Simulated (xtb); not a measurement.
**SiNH₃OF: frequency calculation**

The run: frequency calculation of SiNH₃OF, multiplicity 2. Method and program: GFN2-xTB (xtb 6.7.1).

The geometry was optimised with GFN2-xTB.

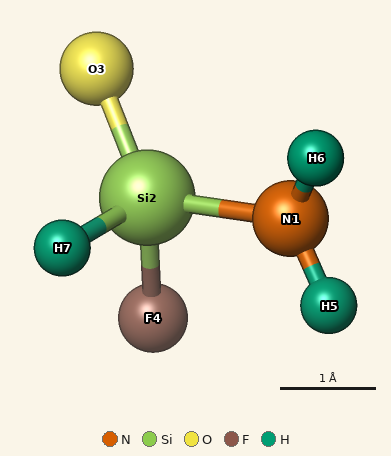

**Figure 1.** The structure as given in the input (ball-and-stick view, seen at a tilt; atoms are numbered from 1 in the order of the input). Bond lengths as drawn: F–Si 1.61 Å, H–N 1.01 Å, H–Si 1.50 Å, N–Si 1.75 Å and O–Si 1.52 Å.

### Input file (struc.xyz)
```
7
start
N     -0.701018     0.774603    -0.068965
Si     0.341945    -0.584959     0.264413
O      0.841176    -0.943113     1.656111
F     -0.299158    -1.669956    -0.734213
H     -1.148372     0.879744    -0.965132
H     -0.550042     1.654022     0.393719
H      1.515470    -0.110341    -0.545924
```

### File .CHRG
```
0
```

### File .UHF
```
1
```

### File xcontrol
```
$hess
   step=0.0002
$end
```

Run on 1 thread of Intel Xeon @ 2.70GHz, 189 GiB of memory available, shared host.

Run as:
```bash
xtb --hess --input xcontrol --gfn 2 --parallel 1 -- struc.xyz > struc.out 2> xtb.err
```

### Output
```
* xtb version 6.7.1
   ID    Z sym.   atoms
    1    7 N      1
    2   14 Si     2
    3    8 O      3
    4    9 F      4
    5    1 H      5-7

           -------------------------------------------------
          |                Calculation Setup                |
           -------------------------------------------------

          program call               : xtb --hess --input xcontrol --gfn 2 --parallel 1 -- struc.xyz
          coordinate file            : struc.xyz
          omp threads                :                     1

           -------------------------------------------------
          |                 G F N 2 - x T B                 |
           -------------------------------------------------

      * Hamiltonian:
        H0-scaling (s, p, d)           1.850000    2.230000    2.230000
        zeta-weighting                 0.500000
      * Dispersion:
        s8                             2.700000
        a1                             0.520000
        a2                             5.000000
        s9                             5.000000
      * Repulsion:
        kExp                           1.500000    1.000000
        rExp                           1.000000
      * Coulomb:
        alpha                          2.000000
        third order                    shell-resolved
        anisotropic                    true
        a3                             3.000000
        a5                             4.000000
        cn-shift                       1.200000
        cn-exp                         4.000000
        max-rad                        5.000000

          ...................................................
          :                      SETUP                      :
          :.................................................:
          :  # basis functions                  25          :
          :  # atomic orbitals                  24          :
          :  # shells                           12          :
          :  # electrons                        25          :
          :  max. iterations                   250          :
          :  Hamiltonian                  GFN2-xTB          :
          :  restarted?                      false          :
          :  GBSA solvation                  false          :
          :  PC potential                    false          :
          :  electronic temp.          300.0000000     K    :
          :  accuracy                    1.0000000          :
          :  -> integral cutoff          0.2500000E+02      :
          :  -> integral neglect         0.1000000E-07      :
          :  -> SCF convergence          0.1000000E-05 Eh   :
          :  -> wf. convergence          0.1000000E-03 e    :
          :  Broyden damping             0.4000000          :
          :  net charge                          0          :
          :  unpaired electrons                  1          :
          ...................................................

 iter      E             dE          RMSdq      gap      omega  full diag
   1    -14.9160675 -0.149161E+02  0.868E+00    7.32       0.0  T
   2    -14.9964936 -0.804261E-01  0.777E+00    7.62       1.0  T
   3    -15.1076993 -0.111206E+00  0.453E+00    8.09       1.0  T
   4    -15.1131500 -0.545065E-02  0.334E+00    7.80       1.0  T
   5    -15.1224892 -0.933918E-02  0.147E+00    8.10       1.0  T
   6    -15.1164296  0.605952E-02  0.117E+00    7.94       1.0  T
   7    -15.1183844 -0.195478E-02  0.999E-01    8.04       1.0  T
   8    -15.1225884 -0.420401E-02  0.600E-01    8.07       1.0  T
   9    -15.1238713 -0.128288E-02  0.389E-01    8.05       1.0  T
  10    -15.1247775 -0.906148E-03  0.116E-01    8.06       1.0  T
  11    -15.1248363 -0.587859E-04  0.576E-02    8.05       1.0  T
  12    -15.1248499 -0.136093E-04  0.293E-02    8.06       1.3  T
  13    -15.1248535 -0.362458E-05  0.458E-03    8.06       8.2  T
  14    -15.1248536 -0.107182E-06  0.689E-04    8.06      54.8  T
  15    -15.1248536 -0.153592E-08  0.420E-04    8.06      90.0  T

   *** convergence criteria satisfied after 15 iterations ***

         #    Occupation            Energy/Eh            Energy/eV
      -------------------------------------------------------------
         1        2.0000           -0.8460826             -23.0231
       ...           ...                  ...                  ...
         7        2.0000           -0.5092686             -13.8579
         8        2.0000           -0.5037168             -13.7068
         9        2.0000           -0.4829596             -13.1420
        10        2.0000           -0.4699954             -12.7892
        11        2.0000           -0.4483377             -12.1999
        12        2.0000           -0.4466727             -12.1546
        13        1.0000           -0.4218994             -11.4805 (HOMO)
        14                         -0.1258266              -3.4239 (LUMO)
        15                         -0.1046587              -2.8479
        16                         -0.0528571              -1.4383
        17                          0.0041817               0.1138
        18                          0.0683367               1.8595
       ...                                ...                  ...
        24                          0.9699820              26.3946
      -------------------------------------------------------------
                  HL-Gap            0.2960728 Eh            8.0566 eV
             Fermi-level           -0.3540366 Eh           -9.6338 eV

 SCC (total)                   0 d,  0 h,  0 min,  0.007 sec
 SCC setup                      ...        0 min,  0.000 sec (  1.554%)
 Dispersion                     ...        0 min,  0.000 sec (  0.596%)
 classical contributions        ...        0 min,  0.000 sec (  0.273%)
 integral evaluation            ...        0 min,  0.001 sec ( 14.229%)
 iterations                     ...        0 min,  0.004 sec ( 56.272%)
 molecular gradient             ...        0 min,  0.002 sec ( 24.498%)
 printout                       ...        0 min,  0.000 sec (  2.372%)

         :::::::::::::::::::::::::::::::::::::::::::::::::::::
         ::                     SUMMARY                     ::
         :::::::::::::::::::::::::::::::::::::::::::::::::::::
         :: total energy             -15.021755296618 Eh    ::
         :: gradient norm              0.000082052053 Eh/a0 ::
         :: HOMO-LUMO gap              8.056551319035 eV    ::
         ::.................................................::
         :: SCC energy               -15.124852944243 Eh    ::
         :: -> isotropic ES            0.056935720159 Eh    ::
         :: -> anisotropic ES          0.006200651352 Eh    ::
         :: -> anisotropic XC         -0.001544247396 Eh    ::
         :: -> dispersion             -0.002977395397 Eh    ::
         :: repulsion energy           0.103097647625 Eh    ::
         :: add. restraining           0.000000000000 Eh    ::
         :: total charge               0.000000000801 e     ::
         :::::::::::::::::::::::::::::::::::::::::::::::::::::

           -------------------------------------------------
          |                Numerical Hessian                |
           -------------------------------------------------
step length          :   0.00020
SCC accuracy         :   0.30000
Hessian scale factor :   1.00000
frozen atoms in %    :   0.00000    0
RMS gradient         :   0.00008
estimated CPU  time      0.00 min

writing file <hessian>.

 projected vibrational frequencies (cm⁻¹)
eigval :       -0.00    -0.00    -0.00     0.00     0.00     0.00
eigval :      207.98   251.06   272.14   295.16   446.18   477.81
eigval :      534.36   735.45   761.04   828.83  1290.86  1459.01
eigval :     1806.07  3473.93  3537.63
           -------------------------------------------------
          |                Property Printout                |
           -------------------------------------------------

    * Orbital Energies and Occupations

         #    Occupation            Energy/Eh            Energy/eV
      -------------------------------------------------------------
         1        2.0000           -0.8460843             -23.0231
         2        2.0000           -0.7166566             -19.5012
         3        2.0000           -0.6337975             -17.2465
         4        2.0000           -0.5917946             -16.1036
         5        2.0000           -0.5549943             -15.1022
         6        2.0000           -0.5150455             -14.0151
         7        2.0000           -0.5092700             -13.8579
         8        2.0000           -0.5037181             -13.7069
         9        2.0000           -0.4829602             -13.1420
        10        2.0000           -0.4699961             -12.7892
        11        2.0000           -0.4483387             -12.1999
        12        2.0000           -0.4466725             -12.1546
        13        1.0000           -0.4218993             -11.4805 (HOMO)
        14                         -0.1258289              -3.4240 (LUMO)
        15                         -0.1046610              -2.8480
        16                         -0.0528590              -1.4384
        17                          0.0041808               0.1138
        18                          0.0683354               1.8595
        19                          0.0754443               2.0529
        20                          0.2118940               5.7659
        21                          0.3639683               9.9041
        22                          0.6242613              16.9870
        23                          0.8703441              23.6833
        24                          0.9699798              26.3945
      -------------------------------------------------------------
                  HL-Gap            0.2960704 Eh            8.0565 eV
             Fermi-level           -0.3540371 Eh           -9.6338 eV

     #   Z          covCN         q      C6AA      α(0)
     1   7 N        2.540    -0.329    28.507     7.929
     2  14 Si       3.201     0.552   137.661    24.659
     3   8 O        0.771    -0.376    21.237     6.177
     4   9 F        0.705    -0.277    12.077     4.103
     5   1 H        0.861     0.190     1.157     1.685
     6   1 H        0.861     0.171     1.268     1.764
     7   1 H        0.905     0.069     2.098     2.266

 Mol. C6AA /au·bohr⁶  :        796.081288
 Mol. C8AA /au·bohr⁸  :      28438.110589
 Mol. α(0) /au        :         48.582717

Wiberg/Mayer (AO) data.
largest (>0.10) Wiberg bond orders for each atom

 ---------------------------------------------------------------------------
     #   Z sym  total        # sym  WBO       # sym  WBO       # sym  WBO
 ---------------------------------------------------------------------------
     1   7 N    3.307 --     2 Si   0.974     6 H    0.972     5 H    0.958
                             3 O    0.188     7 H    0.162
     2  14 Si   4.509 --     3 O    1.885     4 F    1.034     1 N    0.974
                             7 H    0.619
     3   8 O    2.242 --     2 Si   1.885     1 N    0.188     7 H    0.101
     4   9 F    1.174 --     2 Si   1.034
     5   1 H    0.964 --     1 N    0.958
     6   1 H    0.971 --     1 N    0.972
     7   1 H    0.903 --     2 Si   0.619     1 N    0.162     3 O    0.101
 ---------------------------------------------------------------------------

Topologies differ in total number of bonds
Writing topology from bond orders to xtbtopo.mol

molecular dipole:
                 x           y           z       tot (Debye)
 q only:       -0.040       1.288      -0.763
   full:       -0.269       1.685      -1.252       5.380
molecular quadrupole (traceless):
                xx          xy          yy          xz          yz          zz
 q only:        2.797      -0.703      -0.280      -2.323       0.711      -2.517
  q+dip:        2.876      -0.492      -0.077      -3.237       0.937      -2.799
   full:        3.308      -0.658       0.909      -4.029       1.480      -4.217

           -------------------------------------------------
          |               Frequency Printout                |
Molecule has no symmetry elements
It seems to be the C1 point group
           -------------------------------------------------
 projected vibrational frequencies (cm⁻¹)
eigval :       -0.00    -0.00    -0.00     0.00     0.00     0.00
eigval :      207.98   251.06   272.14   295.16   446.18   477.81
eigval :      534.36   735.45   761.04   828.83  1290.86  1459.01
eigval :     1806.07  3473.93  3537.63
 reduced masses (amu)
   1: 16.14   2: 16.11   3: 20.06   4: 20.30   5: 14.79   6: 17.61   7: 11.36   8: 17.58
   9:  6.51  10: 20.90  11:  3.59  12:  3.91  13:  2.92  14:  8.88  15: 11.60  16: 19.80
  17: 20.51  18:  2.48  19:  1.62  20:  1.55  21:  2.12
 IR intensities (km·mol⁻¹)
   1: 35.46   2: 24.87   3:  0.49   4:  4.03   5:  7.43   6:  2.85   7:215.05   8:111.29
   9: 64.71  10: 49.98  11: 52.54  12:248.57  13: 16.27  14: 85.70  15: 58.96  16:228.14
  17: 81.76  18: 11.70  19: 10.68  20: 91.05  21: 43.33
 Raman intensities (Ä⁴*amu⁻¹)
   1:  0.00   2:  0.00   3:  0.00   4:  0.00   5:  0.00   6:  0.00   7:  0.00   8:  0.00
   9:  0.00  10:  0.00  11:  0.00  12:  0.00  13:  0.00  14:  0.00  15:  0.00  16:  0.00
  17:  0.00  18:  0.00  19:  0.00  20:  0.00  21:  0.00
 output can be read by thermo (or use thermo option).
 writing <g98.out> molden fake output.
 recommended (thermochemical) frequency scaling factor: 1.0
           -------------------------------------------------
          |             Thermodynamic Functions             |
           -------------------------------------------------

c1  symmetry found (for desy threshold:  0.10E+00) used in thermo

          ...................................................
          :                      SETUP                      :
          :.................................................:
          :  # frequencies                          15      :
          :  # imaginary freq.                       0      :
          :  linear?                             false      :
          :  only rotor calc.                    false      :
          :  symmetry                               c1      :
          :  rotational number                       1      :
          :  scaling factor                  1.0000000      :
          :  rotor cutoff                   50.0000000 cm⁻¹ :
          :  imag. cutoff                  -20.0000000 cm⁻¹ :
          :.................................................:

    mode    ω/cm⁻¹     T·S(HO)/kcal·mol⁻¹    T·S(FR)/kcal·mol⁻¹   T·S(vib)
   ------------------------------------------------------------------------
       1    207.98    -0.61458 ( 99.67%)    -0.63401 (  0.33%)    -0.61464
       2    251.06    -0.51375 ( 99.84%)    -0.57830 (  0.16%)    -0.51385
       3    272.14    -0.47185 ( 99.89%)    -0.55443 (  0.11%)    -0.47195
       4    295.16    -0.43059 ( 99.92%)    -0.53039 (  0.08%)    -0.43067
   ------------------------------------------------------------------------

   temp. (K)  partition function   enthalpy   heat capacity  entropy
                                   cal/mol     cal/K/mol   cal/K/mol   J/K/mol
 298.15  VIB   5.94                 1821.481     13.183      9.653
         ROT  0.625E+05              888.752      2.981     24.927
         INT  0.372E+06             2710.233     16.163     34.580
         TR   0.694E+27             1481.254      4.968     39.039
         TOT                        4191.4872    21.1316    73.6189   308.0217

       T/K    H(0)-H(T)+PV         H(T)/Eh          T*S/Eh         G(T)/Eh
   ------------------------------------------------------------------------
    298.15    0.667956E-02    0.439903E-01    0.349787E-01    0.901153E-02
   ------------------------------------------------------------------------

         :::::::::::::::::::::::::::::::::::::::::::::::::::::
         ::                  THERMODYNAMIC                  ::
         :::::::::::::::::::::::::::::::::::::::::::::::::::::
         :: total free energy         -15.012743767714 Eh   ::
         ::.................................................::
         :: total energy              -15.021755297631 Eh   ::
         :: zero point energy           0.037310705692 Eh   ::
         :: G(RRHO) w/o ZPVE           -0.028299175776 Eh   ::
         :: G(RRHO) contrib.            0.009011529916 Eh   ::
         :::::::::::::::::::::::::::::::::::::::::::::::::::::

           -------------------------------------------------
          | TOTAL ENERGY              -15.021755297631 Eh   |
          | TOTAL ENTHALPY            -14.977765031944 Eh   |
          | TOTAL FREE ENERGY         -15.012743767714 Eh   |
          | GRADIENT NORM               0.000082664375 Eh/α |
          | HOMO-LUMO GAP               8.056485584080 eV   |
           -------------------------------------------------

------------------------------------------------------------------------
------------------------------------------------------------------------
 total:
 *  cpu-time:     0 d,  0 h,  0 min,  0.253 sec
 * ratio c/w:     0.989 speedup
 SCF:
 *  cpu-time:     0 d,  0 h,  0 min,  0.008 sec
 * ratio c/w:     1.000 speedup
 analytical hessian:
 *  cpu-time:     0 d,  0 h,  0 min,  0.230 sec
 * ratio c/w:     0.989 speedup
```

### File vibspectrum
```
$vibrational spectrum
#  mode     symmetry     wave number   IR intensity    selection rules
#                         cm**(-1)      (km*mol⁻¹)        IR
     1                      -0.00         0.00000          -
     2                      -0.00         0.00000          -
     3                      -0.00         0.00000          -
     4                       0.00         0.00000          -
     5                       0.00         0.00000          -
     6                       0.00         0.00000          -
     7        a            207.98       215.04759         YES
     8        a            251.06       111.28615         YES
     9        a            272.14        64.71343         YES
    10        a            295.16        49.97590         YES
    11        a            446.18        52.54092         YES
    12        a            477.81       248.56671         YES
    13        a            534.36        16.26967         YES
    14        a            735.45        85.70284         YES
    15        a            761.04        58.96490         YES
    16        a            828.83       228.13683         YES
    17        a           1290.86        81.75505         YES
    18        a           1459.01        11.69834         YES
    19        a           1806.07        10.67648         YES
    20        a           3473.93        91.04942         YES
    21        a           3537.63        43.33282         YES
$end
```

### Standard error
```
normal termination of xtb
```

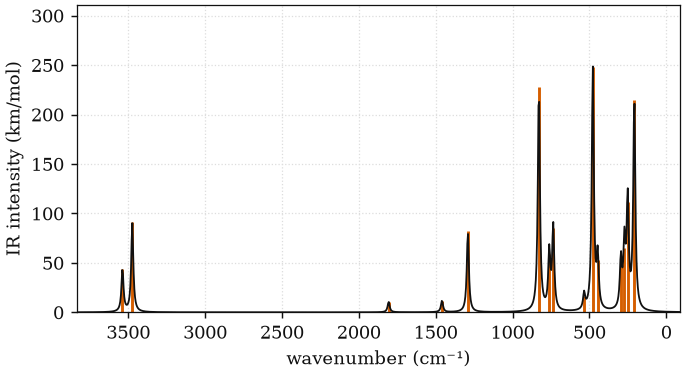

**Figure 2.** Harmonic infrared spectrum, unscaled: sticks (degenerate modes added up, dark ones marked on the axis) with a Lorentzian envelope of 16 cm⁻¹ full width, scaled to the tallest stick. 15 modes from 208 to 3538 cm⁻¹, none imaginary. The strongest line is at 478 cm⁻¹ (249 km/mol). All modes, in cm⁻¹ (km/mol): 208 (215), 251 (111), 272 (65), 295 (50), 446 (53), 478 (249), 534 (16.3), 735 (86), 761 (59), 829 (228), 1291 (82), 1459 (11.7), 1806 (10.7), 3474 (91), 3538 (43).

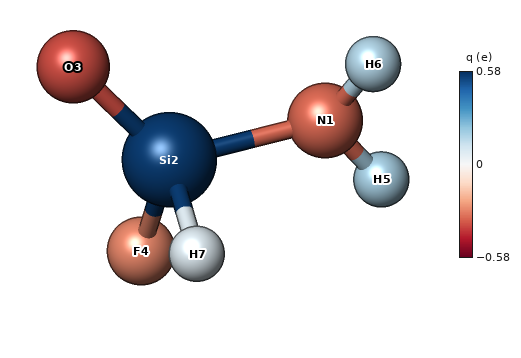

**Figure 3.** Mulliken charges, as the colour of each atom (ball-and-stick view, seen at a tilt; atoms are numbered from 1 in the order of the input). By element: N −0.33, Si +0.55, O −0.38, F −0.28 and H +0.07 to +0.19 e.

### Results in brief

```tsv
quantity	value
outcome	converged
electrons treated	25
total energy	−15.021755 hartree
dispersion energy	−0.002977 hartree
basis functions	25
zero-point energy	0.037311 hartree
dipole moment	5.38 D
wavenumbers, lowest and highest	208 and 3538 cm⁻¹
peak memory	0.071 GiB
```

### Notes

The record of the run, not the program, notes: no spin polarisation: high-spin states lie too high.
